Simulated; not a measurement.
Geometry relaxation, with input and output: Si3H6

Si3H6, computed with B3LYP/def2-SVP, RKS.

Figures and captions count atoms from 1; the log counts them from 0 in places.

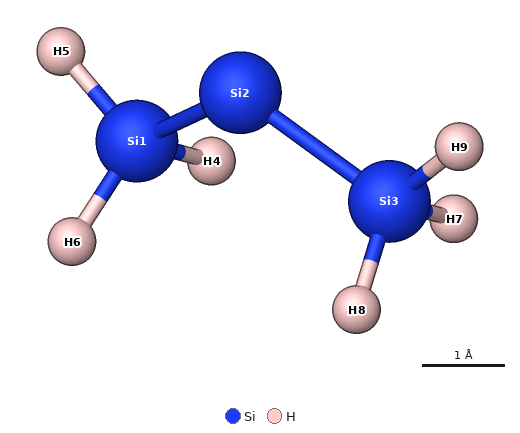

Figure 1. The structure as given in the input (ball-and-stick view, seen at a tilt; atoms are numbered from 1 in the order of the input).

The input:
```yaml
crystal:
  periodic: [false, false, false]
  atoms:
    - {symbol: Si, position_ang: [-1.326900, 0.854900, -1.209200]}
    - {symbol: Si, position_ang: [0.719400, -0.131600, -0.719600]}
    - {symbol: Si, position_ang: [1.000400, -1.003300, 1.416100]}
    - {symbol: H, position_ang: [-2.411900, -0.065200, -0.777100]}
    - {symbol: H, position_ang: [-1.443700, 1.089800, -2.673000]}
    - {symbol: H, position_ang: [-1.505500, 2.157900, -0.508900]}
    - {symbol: H, position_ang: [-0.178100, -1.849500, 1.741300]}
    - {symbol: H, position_ang: [1.115000, 0.064100, 2.449300]}
    - {symbol: H, position_ang: [2.228500, -1.840300, 1.468800]}
basis:
  gaussian: {orbitals: def2-SVP}
hamiltonian: {xc: {name: B3LYP}}
relax: {}
```

Machine: 1 thread of Arm Neoverse V2, 24 GiB of memory available, shared host.

Launched with:
```bash
dft run in.yaml --threads 1 --pin off --max-ram 3480MiB --events-out events.jsonl --progress --plain --runs-dir runs
```

Log:
```
The last accepted step is kept in runs//last_step.txt (removed where the run ends without a failure and the disk answers)
Functional definition: B3LYP
  name "B3LYP"
  parameter a0 = 0.2
  parameter ax = 0.72
  parameter ac = 0.81
  exchange = (1 - a0 - ax)*slater_x + ax*b88_x + a0*exact_x
  correlation = (1 - ac)*vwn_rpa_c + ac*lyp_c
854 factors; integrals over basis functions are off by at most 2.1e-4 eV
mean field evaluation 1: about -23721.6024 eV, gradient 1.2e1 eV
mean field evaluation 2: about -23722.0401 eV, gradient 8.2e0 eV
mean field evaluation 4: about -23722.3357 eV, gradient 2.6e-1 eV
mean field evaluation 8: about -23722.3334 eV, gradient 1.1e-2 eV
mean field -23722.33342495 eV, -871.7796737917 hartree, gradient 2.3e-5 eV, S^2 0.000000; 0 other end points of the search recorded, 0 dependent functions left out
the calculation of the forces begins
reference -23722.33370236 eV, -871.7796839864 hartree; 24, 24 occupied and 60, 60 virtual orbitals, 854 factors
relax step   1: F+E_penalty+E_count = -23722.33342495 eV  Δ(F+E_penalty+E_count) = +0.000e0 eV  max|allowed force component| = 1.290e0 eV/Å  Δτ_max = 0.0000 Å  (25 SCF iters, accepted)
these checks for a lower state are left out or cut short: starts, cluster_reference, orbital_swaps, neighbouring_geometries, increment
854 factors; integrals over basis functions are off by at most 2.4e-4 eV
mean field evaluation 16: about -23722.4771 eV, gradient 4.8e0 eV
mean field -23722.56792853 eV, -871.7882916394 hartree, gradient 1.2e-5 eV, S^2 0.000000; 0 other end points of the search recorded, 0 dependent functions left out
the calculation of the forces begins
reference -23722.56820791 eV, -871.7883019064 hartree; 24, 24 occupied and 60, 60 virtual orbitals, 854 factors
relax step   2: F+E_penalty+E_count = -23722.56792853 eV  Δ(F+E_penalty+E_count) = -2.345e-1 eV  max|allowed force component| = 2.494e-1 eV/Å  Δτ_max = 0.1948 Å  (26 SCF iters, accepted)
these checks for a lower state are left out or cut short: starts, cluster_reference, orbital_swaps, neighbouring_geometries, increment
854 factors; integrals over basis functions are off by at most 2.4e-4 eV
mean field -23722.60561271 eV, -871.7896765074 hartree, gradient 8.3e-5 eV, S^2 0.000000; 0 other end points of the search recorded, 0 dependent functions left out
the calculation of the forces begins
reference -23722.60589167 eV, -871.7896867590 hartree; 24, 24 occupied and 60, 60 virtual orbitals, 854 factors
relax step   3: F+E_penalty+E_count = -23722.60561271 eV  Δ(F+E_penalty+E_count) = -3.768e-2 eV  max|allowed force component| = 1.637e-1 eV/Å  Δτ_max = 0.0742 Å  (23 SCF iters, accepted)
these checks for a lower state are left out or cut short: starts, cluster_reference, orbital_swaps, neighbouring_geometries, increment
854 factors; integrals over basis functions are off by at most 2.3e-4 eV
mean field evaluation 32: about -23722.6599 eV, gradient 3.6e-3 eV
mean field -23722.65991470 eV, -871.7916720690 hartree, gradient 9.0e-6 eV, S^2 0.000000; 0 other end points of the search recorded, 0 dependent functions left out
the calculation of the forces begins
reference -23722.66019123 eV, -871.7916822310 hartree; 24, 24 occupied and 60, 60 virtual orbitals, 854 factors
relax step   4: F+E_penalty+E_count = -23722.65991470 eV  Δ(F+E_penalty+E_count) = -5.430e-2 eV  max|allowed force component| = 2.596e-1 eV/Å  Δτ_max = 0.1957 Å  (26 SCF iters, accepted)
these checks for a lower state are left out or cut short: starts, cluster_reference, orbital_swaps, neighbouring_geometries, increment
854 factors; integrals over basis functions are off by at most 2.2e-4 eV
mean field -23722.68536769 eV, -871.7926074490 hartree, gradient 2.3e-5 eV, S^2 0.000000; 0 other end points of the search recorded, 0 dependent functions left out
the calculation of the forces begins
reference -23722.68564164 eV, -871.7926175164 hartree; 24, 24 occupied and 60, 60 virtual orbitals, 854 factors
relax step   5: F+E_penalty+E_count = -23722.68536769 eV  Δ(F+E_penalty+E_count) = -2.545e-2 eV  max|allowed force component| = 1.436e-1 eV/Å  Δτ_max = 0.1108 Å  (23 SCF iters, accepted)
these checks for a lower state are left out or cut short: starts, cluster_reference, orbital_swaps, neighbouring_geometries, increment
854 factors; integrals over basis functions are off by at most 2.1e-4 eV
mean field -23722.66995977 eV, -871.7920412182 hartree, gradient 3.9e-5 eV, S^2 0.000000; 0 other end points of the search recorded, 0 dependent functions left out
the calculation of the forces begins
reference -23722.67023217 eV, -871.7920512289 hartree; 24, 24 occupied and 60, 60 virtual orbitals, 854 factors
relax step   6: F+E_penalty+E_count = -23722.66995977 eV  Δ(F+E_penalty+E_count) = +1.541e-2 eV  max|allowed force component| = 3.088e-1 eV/Å  Δτ_max = 0.0893 Å  (23 SCF iters, rejected (line search))
these checks for a lower state are left out or cut short: starts, cluster_reference, orbital_swaps, neighbouring_geometries, increment
854 factors; integrals over basis functions are off by at most 2.2e-4 eV
mean field -23722.69176925 eV, -871.7928427020 hartree, gradient 1.8e-5 eV, S^2 0.000000; 0 other end points of the search recorded, 0 dependent functions left out
the calculation of the forces begins
reference -23722.69204291 eV, -871.7928527587 hartree; 24, 24 occupied and 60, 60 virtual orbitals, 854 factors
relax step   7: F+E_penalty+E_count = -23722.69176925 eV  Δ(F+E_penalty+E_count) = -6.402e-3 eV  max|allowed force component| = 1.895e-2 eV/Å  Δτ_max = 0.0432 Å  (23 SCF iters, accepted)
these checks for a lower state are left out or cut short: starts, cluster_reference, orbital_swaps, neighbouring_geometries, increment
854 factors; integrals over basis functions are off by at most 2.1e-4 eV
mean field -23722.69286671 eV, -871.7928830328 hartree, gradient 1.5e-5 eV, S^2 0.000000; 0 other end points of the search recorded, 0 dependent functions left out
the calculation of the forces begins
reference -23722.69314007 eV, -871.7928930786 hartree; 24, 24 occupied and 60, 60 virtual orbitals, 854 factors
relax step   8: F+E_penalty+E_count = -23722.69286671 eV  Δ(F+E_penalty+E_count) = -1.097e-3 eV  max|allowed force component| = 1.307e-2 eV/Å  Δτ_max = 0.0417 Å  (23 SCF iters, accepted)
these checks for a lower state are left out or cut short: starts, cluster_reference, orbital_swaps, neighbouring_geometries, increment
854 factors; integrals over basis functions are off by at most 2.1e-4 eV
mean field -23722.69298860 eV, -871.7928875123 hartree, gradient 1.3e-5 eV, S^2 0.000000; 0 other end points of the search recorded, 0 dependent functions left out
the calculation of the forces begins
reference -23722.69326193 eV, -871.7928975568 hartree; 24, 24 occupied and 60, 60 virtual orbitals, 854 factors
relax step   9: F+E_penalty+E_count = -23722.69298860 eV  Δ(F+E_penalty+E_count) = -1.219e-4 eV  max|allowed force component| = 7.056e-3 eV/Å  Δτ_max = 0.0075 Å  (21 SCF iters, accepted)
854 factors; integrals over basis functions are off by at most 2.1e-4 eV
mean field evaluation 64: about -23722.0432 eV, gradient 1.2e1 eV
```

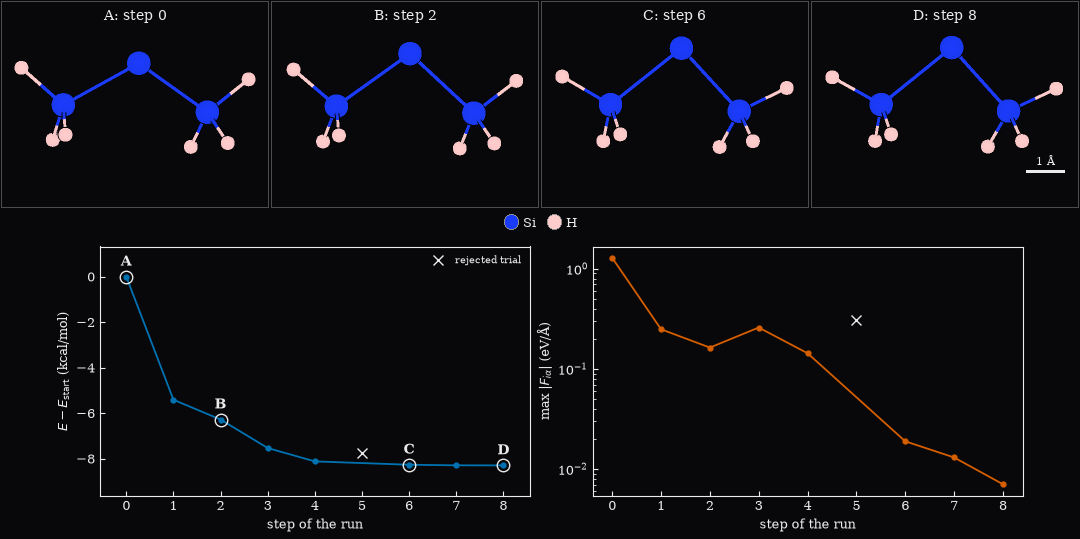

Figure 2. Frames of the relaxation (ball-and-stick view, seen at a tilt) above the curves, on which the letters mark them (the first geometry is step 0 here and step 1 in the log).

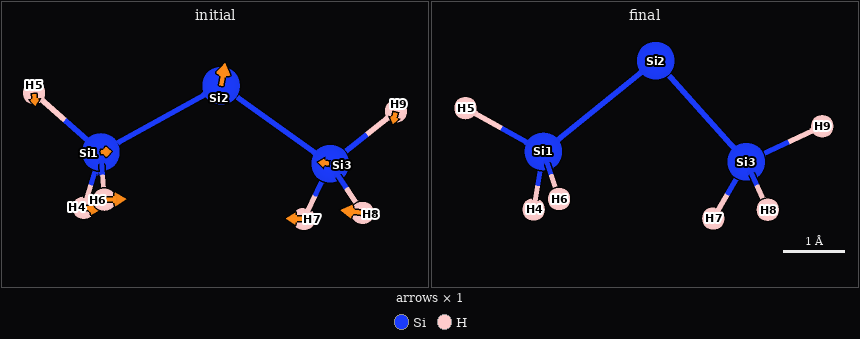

Figure 3. Before (left) and after (right) the relaxation, at one scale (ball-and-stick view, seen at a tilt). The orange arrows give the displacements, at true length. Si2 moves most after the best rigid fit: 0.47 Å. Largest moves by element: Si 0.47 Å, H 0.43 Å. Distances before and after: Si1–Si2 2.324 → 2.406 Å, Si1–H4 1.487 → 1.496 Å, Si1–H5 1.487 → 1.495 Å. Among the angles that change: Si1–Si2–Si3 117.3° → 93.7°, Si2–Si1–H6 112.2° → 103.8°, Si2–Si1–H4 108.6° → 116.7°. The energy falls by 8.29 kcal/mol in 8 geometry steps. The largest force component goes from 1.3 to 0.0071 eV/Å. The line search rejected the trial step at point 5 (counted from 0) and went back. (Atoms are counted from 1 in the order of the input.)

```
mean field -23722.69298860 eV, -871.7928875123 hartree, gradient 1.3e-5 eV, S^2 0.000000; 1 other end points of the search recorded, 0 dependent functions left out
the calculation of the forces begins
reference -23722.69326193 eV, -871.7928975568 hartree; 24, 24 occupied and 60, 60 virtual orbitals, 854 factors
Total energy: -23722.69326193 eV, -871.7928975568 hartree
Atom 0 at    -1.200288     0.699960    -1.084212 Å, force    -0.001605     0.001573    -0.006491 eV/Å
Atom 1 at     1.094633    -0.012697    -0.968169 Å, force     0.000522     0.005829     0.003675 eV/Å
Atom 2 at     0.858226    -0.943560     1.237677 Å, force     0.005388    -0.004032     0.001390 eV/Å
Atom 3 at    -2.225629    -0.243680    -0.539041 Å, force     0.001179     0.003271     0.000446 eV/Å
Atom 4 at    -1.603740     1.078682    -2.472879 Å, force    -0.000623    -0.003438     0.006419 eV/Å
Atom 5 at    -1.228737     1.950329    -0.251305 Å, force    -0.001633    -0.002365    -0.004941 eV/Å
Atom 6 at    -0.402030    -1.700821     1.515730 Å, force     0.001824     0.002740     0.001167 eV/Å
Atom 7 at     0.887302     0.258794     2.138473 Å, force     0.002004    -0.005289    -0.000824 eV/Å
Atom 8 at     2.017463    -1.810207     1.611425 Å, force    -0.007056     0.001712    -0.000839 eV/Å
Dipole moment:    -0.006086    -0.055438    -0.033817 e Å
```

Trajectory as extended XYZ (Å, eV, eV/Å), 9 frames, from step=1 to step=9:
```
9
Properties=species:S:1:pos:R:3:forces:R:3 step=1 energy=-23722.33343
Si   -1.3269    0.8549   -1.2092   -0.4988   0.0435   0.5157
Si    0.7194   -0.1316   -0.7196    1.2903  -0.0463  -1.1773
Si    1.0004   -1.0033    1.4161   -0.5319   0.0689   0.4786
H    -2.4119   -0.0652   -0.7771   -0.3074  -0.0606  -0.0444
H    -1.4437    1.0898   -2.6730    0.0567  -0.0114  -0.0749
H    -1.5055    2.1579   -0.5089   -0.0220   0.1523   0.0498
H    -0.1781   -1.8495    1.7413   -0.0943  -0.2298   0.1943
H     1.1150    0.0641    2.4493    0.0382   0.1049   0.1185
H     2.2285   -1.8403    1.4688    0.0693  -0.0214  -0.0603
9
Properties=species:S:1:pos:R:3:forces:R:3 step=2 energy=-23722.56793
Si   -1.3139    0.8249   -1.1458   -0.1261  -0.0542  -0.1188
Si    0.8641   -0.1346   -0.8500    0.2494   0.1112  -0.1429
Si    0.9389   -0.9738    1.3954    0.0230  -0.1736   0.0494
H    -2.4560   -0.0663   -0.7721   -0.0101  -0.0179   0.0752
H    -1.4152    1.0680   -2.6185   -0.0720   0.0268   0.0041
H    -1.5021    2.1539   -0.4841    0.0833  -0.0101   0.1107
H    -0.1963   -1.8712    1.7752   -0.0711   0.0310   0.0059
H     1.0947    0.0791    2.4475   -0.0654   0.1087  -0.0568
H     2.1832   -1.8032    1.4401   -0.0110  -0.0218   0.0730
9
Properties=species:S:1:pos:R:3:forces:R:3 step=3 energy=-23722.60561
Si   -1.3011    0.8030   -1.1333   -0.0007  -0.0917  -0.1637
Si    0.9236   -0.1106   -0.8859    0.0162   0.1123   0.0651
Si    0.9212   -0.9713    1.3735    0.0765  -0.1532  -0.0767
H    -2.4399   -0.0881   -0.7395    0.0490   0.0055   0.0685
H    -1.4381    1.0671   -2.6016   -0.0905   0.0390   0.0466
H    -1.4562    2.1212   -0.4359    0.0739  -0.0408   0.0610
H    -0.2285   -1.8544    1.7533   -0.0348   0.0723  -0.0260
H     1.0537    0.1158    2.3977   -0.0466   0.0554  -0.0750
H     2.1624   -1.8059    1.4595   -0.0430   0.0011   0.1002
9
Properties=species:S:1:pos:R:3:forces:R:3 step=4 energy=-23722.65992
Si   -1.2584    0.7455   -1.1218    0.0524   0.0285  -0.1510
Si    1.0440   -0.0474   -0.9479   -0.2596   0.0128   0.2394
Si    0.8942   -0.9730    1.3062    0.1493  -0.0481  -0.0417
H    -2.3664   -0.1539   -0.6488    0.1415   0.0370   0.0055
H    -1.5458    1.0964   -2.5619    0.0207  -0.0371   0.2462
H    -1.3274    2.0258   -0.3237    0.0419  -0.1359  -0.0775
H    -0.3119   -1.7950    1.6668    0.0601   0.1018  -0.0858
H     0.9546    0.2023    2.2527   -0.0013  -0.1017  -0.1268
H     2.1142   -1.8238    1.5661   -0.2050   0.1428  -0.0083
9
Properties=species:S:1:pos:R:3:forces:R:3 step=5 energy=-23722.68537
Si   -1.2218    0.7232   -1.1106   -0.0770  -0.0488   0.1114
Si    1.0464   -0.0469   -0.9496    0.1436   0.0299  -0.1063
Si    0.8846   -0.9587    1.2654   -0.1371  -0.0010   0.0434
H    -2.2795   -0.2023   -0.6000   -0.0115  -0.0215   0.0274
H    -1.5924    1.1064   -2.5036    0.0338   0.0065  -0.0593
H    -1.2624    1.9723   -0.2798    0.0176   0.0209   0.0130
H    -0.3489   -1.7448    1.5758   -0.0364  -0.0012  -0.0014
H     0.9111    0.2350    2.1745    0.0068   0.0296   0.0012
H     2.0600   -1.8074    1.6158    0.0601  -0.0145  -0.0295
9
Properties=species:S:1:pos:R:3:forces:R:3 step=6 energy=-23722.66996 accepted=F
Si   -1.1907    0.6794   -1.0503    0.0030   0.1353  -0.3017
Si    1.1062   -0.0073   -0.9746   -0.1473  -0.0043   0.1276
Si    0.8238   -0.9288    1.2218    0.3088  -0.1090   0.0436
H    -2.2536   -0.2365   -0.5372    0.0356  -0.0536   0.0545
H    -1.5414    1.0522   -2.4543   -0.1132   0.0312  -0.0016
H    -1.2212    1.9415   -0.2375    0.0083   0.0012   0.0269
H    -0.4082   -1.7108    1.5419   -0.0605   0.0230  -0.0536
H     0.8742    0.2665    2.1290   -0.0177   0.0218  -0.0025
H     2.0080   -1.7795    1.5491   -0.0170  -0.0455   0.1068
9
Properties=species:S:1:pos:R:3:forces:R:3 step=7 energy=-23722.69177
Si   -1.2144    0.7090   -1.0940    0.0188  -0.0078   0.0034
Si    1.0734   -0.0285   -0.9605    0.0058   0.0116   0.0030
Si    0.8663   -0.9523    1.2530   -0.0011   0.0080  -0.0190
H    -2.2596   -0.2237   -0.5683    0.0031   0.0010   0.0074
H    -1.5878    1.0925   -2.4896   -0.0074  -0.0075   0.0058
H    -1.2431    1.9610   -0.2640   -0.0009  -0.0046   0.0006
H    -0.3791   -1.7262    1.5509   -0.0042   0.0069  -0.0009
H     0.8986    0.2491    2.1546   -0.0033  -0.0027  -0.0021
H     2.0429   -1.8041    1.6055   -0.0109  -0.0047   0.0018
9
Properties=species:S:1:pos:R:3:forces:R:3 step=8 energy=-23722.69287
Si   -1.2006    0.6988   -1.0845   -0.0065   0.0097  -0.0126
Si    1.0933   -0.0158   -0.9692   -0.0051   0.0039   0.0073
Si    0.8577   -0.9445    1.2372    0.0131  -0.0060   0.0095
H    -2.2315   -0.2408   -0.5428    0.0058  -0.0022   0.0011
H    -1.6006    1.0827   -2.4728   -0.0028  -0.0048   0.0065
H    -1.2270    1.9476   -0.2491    0.0009  -0.0006  -0.0043
H    -0.3994   -1.7046    1.5216   -0.0002   0.0026  -0.0058
H     0.8847    0.2596    2.1357    0.0033  -0.0025  -0.0016
H     2.0205   -1.8062    1.6115   -0.0086  -0.0002   0.0000
9
Properties=species:S:1:pos:R:3:forces:R:3 step=9 energy=-23722.69299
Si   -1.2003    0.7000   -1.0842   -0.0016   0.0016  -0.0065
Si    1.0946   -0.0127   -0.9682    0.0005   0.0058   0.0037
Si    0.8582   -0.9436    1.2377    0.0054  -0.0040   0.0014
H    -2.2256   -0.2437   -0.5390    0.0012   0.0033   0.0004
H    -1.6037    1.0787   -2.4729   -0.0006  -0.0034   0.0064
H    -1.2287    1.9503   -0.2513   -0.0016  -0.0024  -0.0049
H    -0.4020   -1.7008    1.5157    0.0018   0.0027   0.0012
H     0.8873    0.2588    2.1385    0.0020  -0.0053  -0.0008
H     2.0175   -1.8102    1.6114   -0.0071   0.0017  -0.0008
```

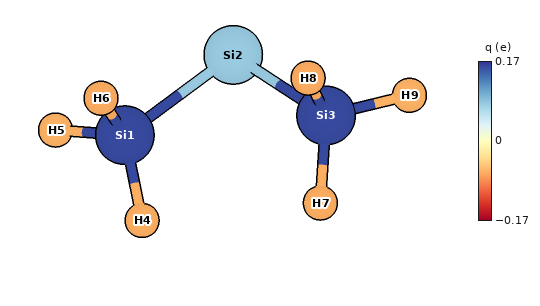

Figure 4. Mulliken charges, as the colour of each atom (ball-and-stick view, seen at a tilt; atoms are numbered from 1 in the order of the input). By element: Si +0.08 to +0.16 and H −0.07 to −0.06 e.

Summary:

| quantity | value |
| --- | --- |
| outcome | converged |
| total energy | −871.792898 hartree |
| basis functions | 84 |
| largest force | 0.007 eV/Å |
| SCF solution under orbital rotations | stable |
| dipole moment | 0.31 D |
| wall time | 26 s |
| peak memory | 0.16 GiB |
